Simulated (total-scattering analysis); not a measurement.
# Which pairs make the peaks of G(r)? The case of liquid ZrO₂

Liquid ZrO₂ at 3100 K, in a periodic box of 123 atoms; ab initio molecular dynamics, DFT, PBE, plane waves, PAW, Langevin thermostat, no spin, fixed volume, run in the unnamed code. The density is 5.00 g/cm³, the mean pressure 5.7 GPa. All curves are averages over 2.4 ps. That is long enough for bond lengths and angles, too short for slow changes of the network. It starts from the last frame of a classical run.

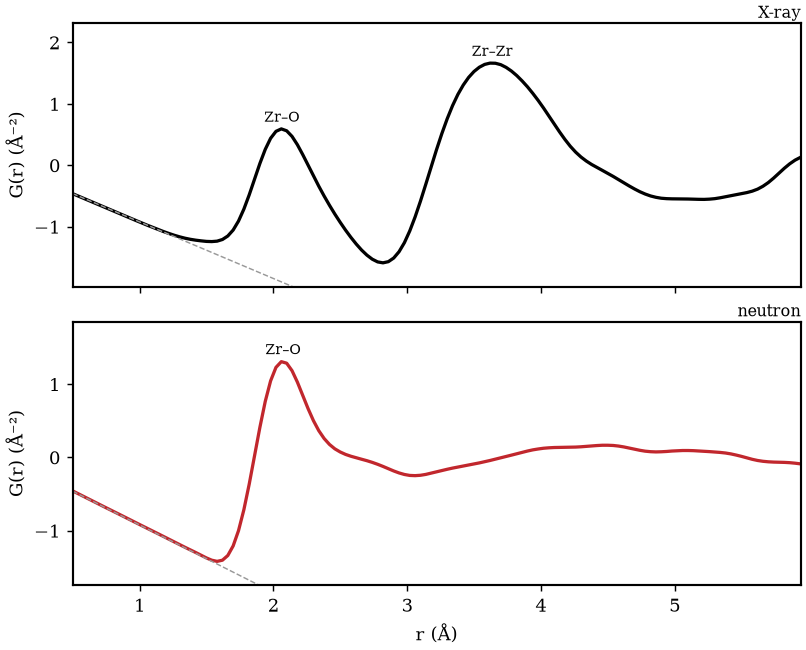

In the X-ray curve the peak at 2.06 Å comes mainly from Zr–O pairs and that at 3.64 Å from Zr–Zr pairs. In the neutron curve the peak at 2.07 Å comes mainly from Zr–O pairs. X-rays bring out Zr–Zr (51 % of their weight at Q = 0, 15 % for neutrons), neutrons O–O (38 % against 8 %). At small r no two atoms meet, and G(r) follows −4πρ₀r (dashed) with ρ₀ = 0.0733 atoms per Å³. Measured curves are checked by that slope. The curves include the broadening of a measurement up to Q = 20 Å⁻¹ with a Lorch window.

Values given without a source come from calculations.

Run time: 26 min on 1 × NVIDIA GB200 (shared by up to 3 runs) with 16 threads of Arm Neoverse V2, shared host (unnamed code, dynamics of 2150 steps, PBE, ZrO2, 123 atoms, k-mesh 1×1×1, cutoff 420 eV).
